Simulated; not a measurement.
## hcp Ru(0001) / fcc Ir(111) interface: transmission and 2AR

Aim: the specific resistance of the hcp Ru(0001) / fcc Ir(111) interface.

Main program and level: unnamed code; plane-wave DFT, PBE, PAW files; ballistic transport by layer matching (Landauer), zero bias; PAW set soft_1, in the first sound run; inputs show where later runs differ.

## (1) The starting structure

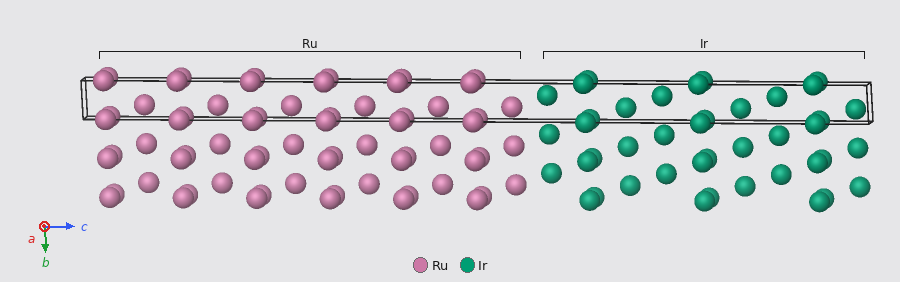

The cell as given, from the side, with the c axis across the page (ruthenium pink, iridium teal). 1×3×1 cells are drawn. Some periodic images of atoms are drawn too.

The cell holds 21 atoms: 12 Ru and 9 Ir. Its edges and angles: a = 2.710 Å, b = 2.710 Å, c = 45.622 Å, α = 90.0°, β = 90.0°, γ = 120.0°. It derives from Ru and Ir. Regions: Ru, 12 atoms (12 Ru); Ir, 9 atoms (9 Ir). The structure's axis is c.

## (2) Transmission: PBE

Both metals share one in-plane lattice, the mean of the two, each at its own atomic volume. The two leads are named in the middle of each metal, so that only one of the cell's two interfaces is crossed. The mesh across the current, 52×52, is finer than the density's, because channels open and close sharply across the zone. Energies from -0.27 to 0.27 eV in steps of 0.036 eV cover the slope of the Fermi function at 300 K, so the program can form a conductance.

input.yaml reads:

```yaml
crystal:
  lattice:
    - [2.7103328878, 0.0, 0.0]
    - [-1.3551664439, 2.3472171336, 0.0]
    - [0.0, 0.0, 45.6224312613]
  atoms:
    - { symbol: Ru, position: [0.0, 0.0, 0.0219190423] }
    - { symbol: Ru, position: [0.3333333333, 0.6666666667, 0.0686897794] }
    - { symbol: Ru, position: [0.0, 0.0, 0.1154605165] }
    - { symbol: Ru, position: [0.3333333333, 0.6666666667, 0.1622312536] }
    - { symbol: Ru, position: [0.0, 0.0, 0.2090019907] }
    - { symbol: Ru, position: [0.3333333333, 0.6666666667, 0.2557727277] }
    - { symbol: Ru, position: [0.0, 0.0, 0.3025434648] }
    - { symbol: Ru, position: [0.3333333333, 0.6666666667, 0.3493142019] }
    - { symbol: Ru, position: [0.0, 0.0, 0.396084939] }
    - { symbol: Ru, position: [0.3333333333, 0.6666666667, 0.4428556761] }
    - { symbol: Ru, position: [0.0, 0.0, 0.4896264132] }
    - { symbol: Ru, position: [0.3333333333, 0.6666666667, 0.5363971503] }
    - { symbol: Ir, position: [0.6666666667, 0.3333333333, 0.584157583] }
    - { symbol: Ir, position: [0.0, 0.0, 0.6329077113] }
    - { symbol: Ir, position: [0.3333333333, 0.6666666667, 0.6816578396] }
    - { symbol: Ir, position: [0.6666666667, 0.3333333333, 0.730407968] }
    - { symbol: Ir, position: [0.0, 0.0, 0.7791580963] }
    - { symbol: Ir, position: [0.3333333333, 0.6666666667, 0.8279082246] }
    - { symbol: Ir, position: [0.6666666667, 0.3333333333, 0.8766583529] }
    - { symbol: Ir, position: [0.0, 0.0, 0.9254084813] }
    - { symbol: Ir, position: [0.3333333333, 0.6666666667, 0.9741586096] }
kpoints:
  mp_grid: { grid: [16, 16, 1] }
hamiltonian:
  xc: pbe
  pseudopotentials: { kind: paw, paw: { folder: soft_1 } }
scf:
  occupations: { method: fermi_dirac, width: 0.1 }
output:
  transmission:
    leads: [[5, 7], [15, 16]]
    kmesh: [52, 52]
    e_range: [-0.27, 0.27]
    de: 0.036
  write_potential: true
  write_density: true
  volumetric_format: npy
  elf: true
```

Launch:

```
$ dft run input.yaml --threads 4 --pin off --max-ram 15360MiB --backend cpu --events-out ev --progress --plain --runs-dir out
```

Numbers of over 12 decimals in the logs are rounded to 6 here.

The program printed:

```text
Engine: dft, aarch64-unknown-linux-gnu
Pseudopotentials: kind: paw
Pseudopotential: Ru, paw, valence charge 16, recommended cutoff 420 eV (normal), soft_1/Ru.paw
Pseudopotential: Ir, paw, valence charge 17, recommended cutoff 420 eV (normal), soft_1/Ir.paw
Functional definition: PBE
  parameter kappa = 0.804
  parameter beta = 0.066725
  exchange = pbe_x(kappa = kappa, mu = beta*pi^2/3)
  correlation = pbe_c(beta = beta)
Crystal: 21 atoms, lattice volume = 290.238 Å³
Basis set: ecut = 420 eV, 5751 PW (Γ)
Bands: 207, of which v1, the nominal top of the filled ones, is band 173 counted from 1 (172 counted from 0)
Symmetry: 6 space group operations
Space group: P3m1 (ITA 156), of the structure as read, at distance tolerance 6.6e-5 Å
k-points: 30 of 256 (time reversal used)
Non-local potential: Ru, projectors of the file, l = 0: 3, l = 1: 2, l = 2: 2, l = 3: 1
Non-local potential: Ir, projectors of the file, l = 0: 3, l = 1: 2, l = 2: 2, l = 3: 1
PAW form: soft (Blöchl's): semilocal exchange-correlation on the pseudo side does not see the compensation charge
PAW one-centre angular grid: Ru, 590 points (default); XC on 64 Gauss nodes
PAW one-centre angular grid: Ir, 590 points (default); XC on 64 Gauss nodes
Initial density: superposition of atomic densities (chi_scale 0.1, normalization cell)
Initial wavefunctions: pseudopotential atomic-orbital guess
Functional: x = pbe(κ = 0.804, μ = 0.219515), c = pbe(β = 0.066725)
SCF iter   1: F=—  HF=-177984.993309 eV  |F-HF|=—  |Δ(HF+E_count)|=         —  Δρ=1.01e-1  dr2=3.94e1  ethr=3.10e-3  ⟨swp⟩=5.0  Hψ=19257  notcnv=0  defer=48
preconditioner: auto → Kerker (q_TF=auto, 2.808 Å⁻¹)  [metal: Δε(μ)=0.008 eV  Ē_g=6.016 eV  σ=0.100 eV  W_gap=0.02  n_scr=118 (ndim 8)  ℏωp=29.0 eV  f_vac=0.000  D(μ)=17.48/eV (n_scr^D=220)]
SCF iter   2: F=—  HF=-177978.531432 eV  |F-HF|=—  |Δ(HF+E_count)|=    6.46e0  Δρ=5.00e-2  dr2=3.44e1  ethr=3.10e-3  ⟨swp⟩=2.0  Hψ=10349  notcnv=0  defer=109
SCF iter   3: F=—  HF=-177976.676605 eV  |F-HF|=—  |Δ(HF+E_count)|=    1.85e0  Δρ=1.84e-2  dr2=3.84e1  ethr=3.10e-3  ⟨swp⟩=2.1  Hψ=9220  notcnv=0  defer=109
SCF iter   4: F=—  HF=-177976.457881 eV  |F-HF|=—  |Δ(HF+E_count)|=   2.19e-1  Δρ=5.04e-3  dr2=5.53e-1  ethr=3.10e-3  ⟨swp⟩=1.7  Hψ=6873  notcnv=0  defer=110
SCF iter   5: F=—  HF=-177976.449314 eV  |F-HF|=—  |Δ(HF+E_count)|=   8.57e-3  Δρ=7.41e-4  dr2=4.37e-2  ethr=1.60e-4  ⟨swp⟩=1.1  Hψ=6471  notcnv=0  defer=120
SCF iter   6: F=—  HF=-177976.449188 eV  |F-HF|=—  |Δ(HF+E_count)|=   1.26e-4  Δρ=2.78e-4  dr2=1.37e-2  ethr=1.27e-5  ⟨swp⟩=1.0  Hψ=6079  notcnv=0  defer=120
SCF iter   7: F=—  HF=-177976.449125 eV  |F-HF|=—  |Δ(HF+E_count)|=   6.30e-5  Δρ=5.93e-5  dr2=5.82e-4  ethr=3.98e-6  ⟨swp⟩=1.0  Hψ=6079  notcnv=0  defer=120
SCF iter   8: F=—  HF=-177976.449121 eV  |F-HF|=—  |Δ(HF+E_count)|=   4.34e-6  Δρ=3.61e-5  dr2=1.38e-4  ethr=1.69e-7  ⟨swp⟩=1.0  Hψ=6080  notcnv=0  defer=120
SCF iter   9: F=—  HF=-177976.449106 eV  |F-HF|=—  |Δ(HF+E_count)|=   1.46e-5  Δρ=4.58e-6  dr2=2.51e-6  ethr=4.01e-8  ⟨swp⟩=1.0  Hψ=6079  notcnv=0  defer=120
SCF iter  10: F=—  HF=-177976.449538 eV  |F-HF|=—  |Δ(HF+E_count)|=   4.32e-4  Δρ=1.30e-6  dr2=1.37e-7  ethr=7.28e-10  ⟨swp⟩=1.0  Hψ=6079  notcnv=0  defer=120
SCF iter  11: F=-177976.449538 eV  HF=-177976.449538 eV  |F-HF|=7.16e-9  |Δ(HF+E_count)|=  2.04e-10  Δρ=3.62e-7  dr2=7.38e-9  ethr=2.90e-11  ⟨swp⟩=6.3  Hψ=9278  notcnv=0
SCF 1 converged in 11 iterations: F = -177976.449538 eV  dr2 = 7.38e-9
  greatest PAW one-centre occupation: 1.000 electrons in one spin orbital (limit 2), on the Ir atom at site 12 (counted from 0), in its partial waves of l = 0
transmission: 1262 of 12600 steps passed
transmission: 2520 of 12600 steps passed
[...]
transmission: 12600 of 12600 steps passed
SCF converged after 11 iterations
Free energy (F): -177976.449538 eV
Harris-Foulkes:  -177976.449538 eV  (|F-HF|=7.16e-9)
Internal energy: -177975.827689 eV  (E = F + TS)
E sigma→0 (E₀):  -177976.138614 eV
Entropy (-TS):   -0.621849 eV (-29.612 meV/atom)
Fermi energy:    24.421182 eV
--- Per-component energies (eV) ---
  E_band       = -1424.727422
  E_kinetic    = 10389.343357
  E_local      = -25414.457537  (includes V_loc(G=0)·N_el)
  E_nonlocal   = 6658.390882
  E_hartree    = 8897.618651
  E_xc         = -4117.196312
  E_vxc        = -4896.901660  (∫ρ·V_xc dr)
  E_paw        = -125404.304875  (= ΣΔE_a)
  E_vpaw       = -5956.350995  (= ΣTr[D̂ρ^β])
  E_aug_tail   = 0.010650  (compensation charges beyond the density's cutoff)
  E_ewald      = -48985.232505
  E_smearing   = -0.621849  (= −TS)
  E_closure    = -0.000000  (closes the sum)
  Σ components = -177976.449538   (vs F -177976.449538, Δ=0.00e0)
--- Band table (eV; the first three rows and the last of 30) ---
  k-point 0: bands = [... 169 lower, 23.1468, 23.1822, 23.1822, 23.2588, 23.2588, 23.3376, 23.3376, 23.4932, ... 30 higher]
  k-point 1: bands = [... 169 lower, 23.0409, 23.1133, 23.1240, 23.2276, 23.2852, 23.3055, 23.3781, 23.3975, ... 30 higher]
  k-point 2: bands = [... 169 lower, 22.8041, 22.8898, 22.9660, 22.9805, 22.9972, 23.1399, 23.2649, 23.2988, ... 30 higher]
  k-point 29: bands = [... 169 lower, 24.8063, 24.8780, 24.9758, 24.9943, 25.1468, 25.1877, 25.2299, 25.2651, ... 30 higher]
--- Transmission ---
  basis      : 55 plane waves across, 50 finite elements along
  points     : 252, standing for a mesh of 52 x 52
  filling    : by the input's occupations and mesh, since the crystals that have channels conduct as metals do. If one of these is a semiconductor, that mesh has misplaced its level
  energies   : 16 from -0.270000 to 0.270000 eV about the Fermi level, 0.036000 eV apart; the leads are filled to 0.000000 eV, and channels, transmission and decay are at 0.018000 eV
  crystal 0  : Ru2, at the sites [5, 7], period 4.2676 Å, over 25.61 Å; its Hamiltonian steps by up to 3.5 meV
    offset         : up to 0.0000 Å between an atom of the period and one for which it stands
    filled         : 10.9 meV over the level at which it is neutral
    channels       : 1.380178e0 a spin
    conductance    : 1.6863e15 S/m² at 300 K; may be off by some 0.0 % by where its bands' edges are placed, 2.7 % from the k-mesh, 0.4 % from the distance to neutral
    slowest decay  : 0.0408 /Å at (0.3077, 0.0000)
  crystal 1  : Ir1, at the sites [15, 16], period 2.2241 Å, over 20.02 Å; its Hamiltonian steps by up to 1.6 meV
    offset         : up to 0.0000 Å between an atom of the period and one for which it stands
    filled         : 2.2 meV over the level at which it is neutral
    channels       : 1.591716e0 a spin
    conductance    : 1.9298e15 S/m² at 300 K; may be off by some 0.0 % by where its bands' edges are placed, 1.9 % from the k-mesh, 0.0 % from the distance to neutral
    slowest decay  : 0.0305 /Å at (0.4038, 0.1538)
  junction   : crystal 0 to crystal 1, 13.43 to 33.74 Å
    transmission   : 9.133679e-1 a spin
    conductance    : 1.1133e15 S/m² at 300 K (1.0691e15 on every other point, 1.1128e15 on every other energy)
    error estimate : 0.0 % from the energy spacing and 0.3 % from band edges of the leads and from resonances (wavevectors taken as independent; lower de), 2.4 % from the k-mesh, 1.0 % from the steps of its leads' Hamiltonians or their offsets (lay more layers), 0.0 % from the distance to neutral
    resistance     : 3.4261e-4 Ω µm² beyond half of each lead's own
```

Wall time 4.9 min (4 threads of Arm Neoverse V2, shared host); peak memory 2.2 GiB.

This step gave:

```yaml
free_energy: -177976.4495 eV
energy_at_zero_smearing: -177976.1386 eV
fermi_energy: 24.42 eV
cell_area: 6.362 Å²
step_of_the_lead_s_potential: 3.5 meV
ballistic_conductance_of_the_lead: 1.69e15 S/m²
estimated_errors_of_the_lead_s_conductance: 0, 2.7, 0.4 % (band edges, k-mesh, distance from neutral)
lead_conductance_per_cell: 1.385 G₀
step_of_the_upper_lead_s_potential: 1.6 meV
ballistic_conductance_of_the_upper_lead: 1.93e15 S/m²
conductance_of_the_junction: 1.11e15 S/m²
junction_conductance_per_cell: 0.9141 G₀
estimated_errors_of_the_junction_s_conductance: 0, 0.3, 2.4, 1, 0 % (energy step, band edges, k-mesh, leads' steps, distance from neutral)
area_resistance_that_the_stack_adds_contact_term_taken_off_spin_by_spin: 0.3426 fΩ m²
```

Per spin. The transmission, zone mean by energy, zero at the Fermi level:

```
energy (eV)  transmission, zone mean
     -0.270                    0.904
     -0.234                    0.904
     -0.198                    0.901
     -0.162                    0.899
     -0.126                    0.898
     -0.090                    0.897
     -0.054                    0.922
     -0.018                    0.918
      0.018                    0.913
      0.054                    0.912
      0.090                    0.912
      0.126                    0.920
      0.162                    0.936
      0.198                    0.934
      0.234                    0.934
      0.270                    0.931
```

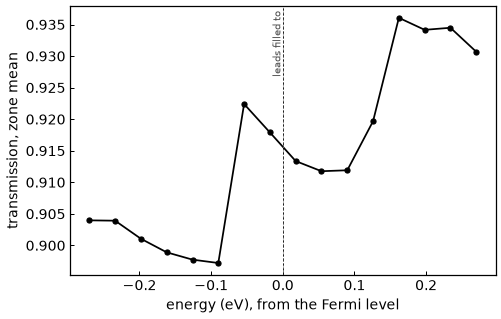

Transmission, zone mean, plotted against energy.

Per spin. Table of open channels, zone mean by energy, zero at the Fermi level:

| energy (eV) | lead | upper lead |
| --- | --- | --- |
| -0.270 | 1.48 | 1.54 |
| -0.234 | 1.45 | 1.54 |
| -0.198 | 1.41 | 1.51 |
| -0.162 | 1.39 | 1.52 |
| -0.126 | 1.39 | 1.53 |
| -0.090 | 1.37 | 1.55 |
| -0.054 | 1.42 | 1.59 |
| -0.018 | 1.41 | 1.59 |
| 0.018 | 1.38 | 1.59 |
| 0.054 | 1.35 | 1.61 |
| 0.090 | 1.33 | 1.63 |
| 0.126 | 1.36 | 1.65 |
| 0.162 | 1.36 | 1.64 |
| 0.198 | 1.35 | 1.63 |
| 0.234 | 1.33 | 1.64 |
| 0.270 | 1.34 | 1.66 |

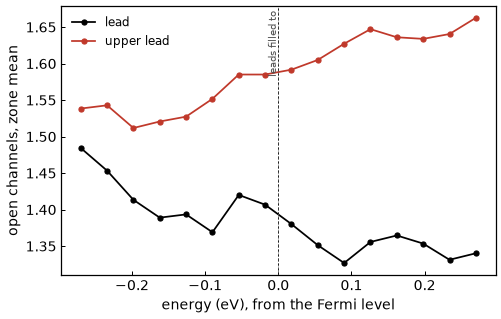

Open channels, zone mean against energy.

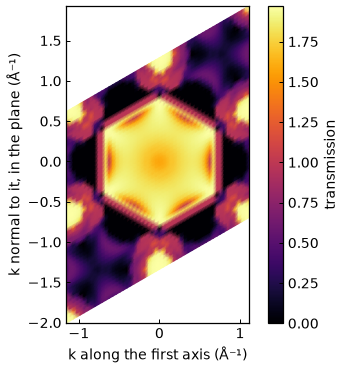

Transmission over k1 and k2. At -0.0180 eV from the Fermi level (the log's summary may quote the solved energy on the other side of it).

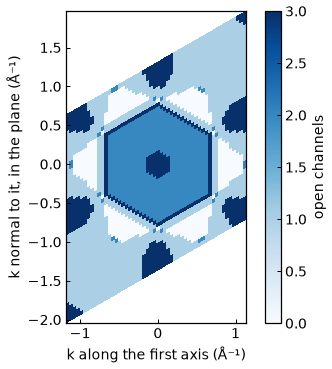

Open channels over k1 and k2. At -0.0180 eV from the Fermi level (the log's summary may quote the solved energy on the other side of it).

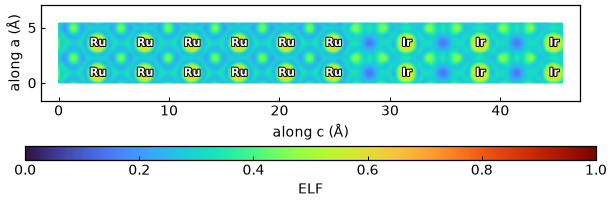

ELF in the ca plane at fractional y = 0.667, with atoms of Ru and Ir within 0.2 Å of it. It is the smooth field of the valence electrons, not physical close to the nuclei.

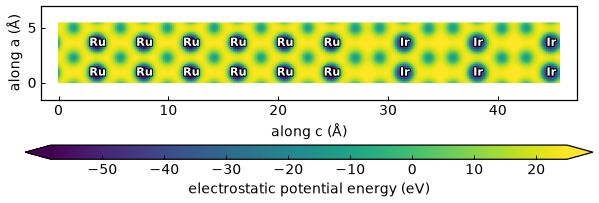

Electrostatic potential energy in the ca plane at fractional y = 0.667, with atoms of Ru and Ir within 0.2 Å of it. With pseudopotentials it is smooth inside the atoms' cores, unlike the true potential.

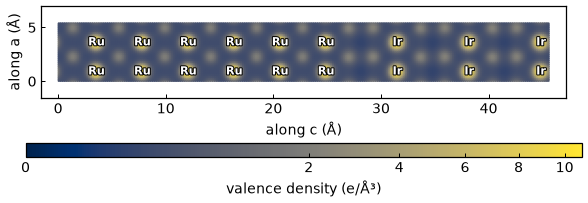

Valence density in the ca plane at fractional y = 0.667, with atoms of Ru and Ir within 0.2 Å of it. It is the smooth field of the valence electrons, not physical close to the nuclei. The colour scale is stretched toward low values.

The larger of the two leads' potential steps is 3.5 meV from period to period, small in itself. The program estimates the junction's conductance to 2.4 % from the k-mesh, 0 % from the leads' distance from neutral and 1 % from their steps.

## (3) Resistance: PBE

This step: plane-wave DFT, PBE, PAW files; ballistic transport by layer matching (Landauer), zero bias; specific resistance of one interface, 1/T less the mean of the leads' 1/N; PAW set soft_1.

Numbers from this step:

| Property | Result |
| --- | --- |
| area resistance | 0.3427 fΩ m² |
| T over the leads' mean channel count | 0.6147 |
| twice the interface resistance (2AR, or 2AR* for magnets) | 0.6853 fΩ m² |

Twice the interface resistance is 0.685 fΩ m² here.

By hand, with T and the leads' channels N averaged over the energies near the Fermi level: RA = A (h/2e²)(1/T − ½[1/N₁ + 1/N₂]) = 6.362×10⁻²⁰ m² × 12 906 Ω × (1/0.9164 − ½[1/1.390 + 1/1.592]) = 0.343 fΩ m².

## (4) Transmission: PBE, coarse mesh, least span asked of the mesh across the current 40 Å

The same cell on a mesh a third as fine shows what a quick run would give. To save time only the energies from -0.06 to 0.06 eV are solved. The mesh is 18×18 and the cutoff, the files' own for this level, 420 eV.

This step: plane-wave DFT, PBE, PAW files; ballistic transport by layer matching (Landauer), zero bias; PAW set soft_1.

Changes to input.yaml since step 2:

```diff
@@ -37,5 +37,5 @@
     leads: [[5, 7], [15, 16]]
-    kmesh: [52, 52]
-    e_range: [-0.27, 0.27]
-    de: 0.036
+    kmesh: [18, 18]
+    e_range: [-0.06, 0.06]
+    de: 0.04
   write_potential: true
@@ -43,2 +43 @@
   volumetric_format: npy
-  elf: true
```

The program printed:

```text
[...]
Crystal: 21 atoms, lattice volume = 290.238 Å³
Basis set: ecut = 420 eV, 5751 PW (Γ)
Bands: 207, of which v1, the nominal top of the filled ones, is band 173 counted from 1 (172 counted from 0)
Symmetry: 6 space group operations
[...]
k-points: 30 of 256 (time reversal used)
[...]
SCF iter   1: F=—  HF=-177984.993309 eV  |F-HF|=—  |Δ(HF+E_count)|=         —  Δρ=1.01e-1  dr2=3.94e1  ethr=3.10e-3  ⟨swp⟩=5.0  Hψ=19257  notcnv=0  defer=48
[...]
SCF iter  11: F=-177976.449538 eV  HF=-177976.449538 eV  |F-HF|=7.16e-9  |Δ(HF+E_count)|=  2.04e-10  Δρ=3.62e-7  dr2=7.38e-9  ethr=2.90e-11  ⟨swp⟩=6.3  Hψ=9278  notcnv=0
SCF 1 converged in 11 iterations: F = -177976.449538 eV  dr2 = 7.38e-9
[...]
transmission: 186 of 1850 steps passed
transmission: 370 of 1850 steps passed
[...]
transmission: 1850 of 1850 steps passed
SCF converged after 11 iterations
Free energy (F): -177976.449538 eV
[...]
Internal energy: -177975.827689 eV  (E = F + TS)
E sigma→0 (E₀):  -177976.138614 eV
Entropy (-TS):   -0.621849 eV (-29.612 meV/atom)
Fermi energy:    24.421182 eV
[...]
--- Band table (eV; the first three rows and the last of 30) ---
  k-point 0: bands = [... 169 lower, 23.1468, 23.1822, 23.1822, 23.2588, 23.2588, 23.3376, 23.3376, 23.4932, ... 30 higher]
  k-point 1: bands = [... 169 lower, 23.0409, 23.1133, 23.1240, 23.2276, 23.2852, 23.3055, 23.3781, 23.3975, ... 30 higher]
  k-point 2: bands = [... 169 lower, 22.8041, 22.8898, 22.9660, 22.9805, 22.9972, 23.1399, 23.2649, 23.2988, ... 30 higher]
  k-point 29: bands = [... 169 lower, 24.8063, 24.8780, 24.9758, 24.9943, 25.1468, 25.1877, 25.2299, 25.2651, ... 30 higher]
--- Transmission ---
  basis      : 55 plane waves across, 50 finite elements along
  points     : 37, standing for a mesh of 18 x 18
[...]
channels       : 1.413580e0 a spin
    conductance    : none, the energies end too early or step too widely for 300 K: set another output.transmission.e_range or a lower de, or, where they end at an eighth of basis.ecutwfc, a higher one
    slowest decay  : 0.0919 /Å at (0.2778, 0.1667)
[...]
channels       : 1.524691e0 a spin
[...]
slowest decay  : 0.0362 /Å at (0.3889, 0.2222)
  junction   : crystal 0 to crystal 1, 13.43 to 33.74 Å
    transmission   : 9.397276e-1 a spin
[...]
```

It took 73 s on 4 threads; peak memory 2.2 GiB; 4.8 min of CPU time.

The run finished; it serves as a test, and its numbers are not taken as the result.

## (5) Resistance: PBE, coarse mesh

This step: plane-wave DFT, PBE, PAW files; ballistic transport by layer matching (Landauer), zero bias; specific resistance of one interface, 1/T less the mean of the leads' 1/N; PAW set soft_1.

This step gave:

```
area resistance                                           : 0.3219 fΩ m²
T over the leads' mean channel count                      : 0.6301
twice the interface resistance (2AR, or 2AR* for magnets) : 0.6439 fΩ m²
```

Twice the interface resistance is 0.644 fΩ m² here, against 0.685 in the first run; 63.0 % of the two leads' mean channel count pass, 61.5 % before.

(Continued in part 2 of 2.)

[Logs are printed without paths, hosts, clocks, repeated set-up lines and the standing remarks that a program may print on its own settings, such as how far it seeks lower states.]

[Hosts, paths, dates, database ids (printed as entryN), source tags and the programs' standing remarks are cut or masked in the printed files.]
